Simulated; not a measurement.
LiTh$_{12}$ (slab)

```xyz
13
Lattice="7.1842 0.0000 0.0000 3.5921 6.2217 0.0000 0.0000 0.0000 18.8659" Properties=species:S:1:pos:R:3 pbc="T T T"
Th    1.7961    1.0370    1.0001
Th    5.3882    1.0370    1.0001
Th    3.5921    4.1478    1.0001
Th    7.1842    4.1478    1.0001
Th    7.1879    2.0723    3.7720
Th    3.5905    2.0472    3.7988
Th    8.9569    5.1980    3.8035
Th    5.4105    5.1992    3.7981
Th    3.5929    6.2084    6.5985
Th    3.5883    0.0016    6.7595
Th    1.8088    3.1173    6.6006
Th    5.3825    3.1142    6.5848
Li    3.6430    4.1263    9.2973
```

Computed without spin polarisation.

These are results of DFT PBE, scalar-relativistic, plane waves, PAW, not measurements.

> What will maps of the valence pseudo-density and electron localisation function show?

Th–Th (3.59 Å): ρ is about 0.16 e/Å³ halfway; the ELF is about 0.20 at the midpoint; no localised pair shows between them.

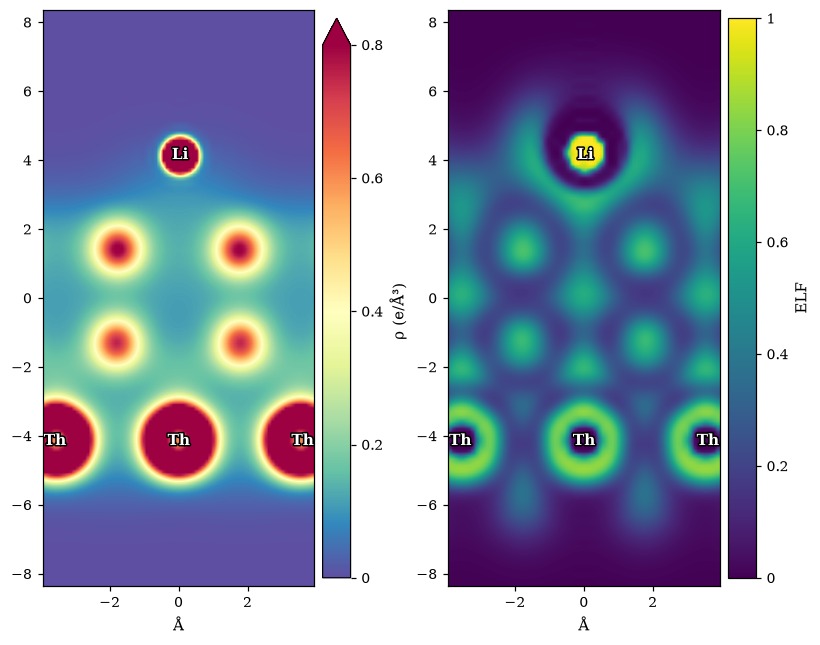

Computed valence pseudo-density and electron localisation function on the (010) plane of the calculation cell, a cut from vacuum to vacuum, in this order. 

Cost: the PBE relaxation behind this (13 atoms in its input) needed 46 s (wall time) on 4 threads of Intel Xeon 6975P-C (Granite Rapids), with a peak memory of 2.2 GiB. Command: `dft run input.yaml --threads 4 --pin off --max-ram 10240MiB --backend cpu --events-out ev --progress --plain --runs-dir out`. The host was shared with other jobs. The program was a development build.
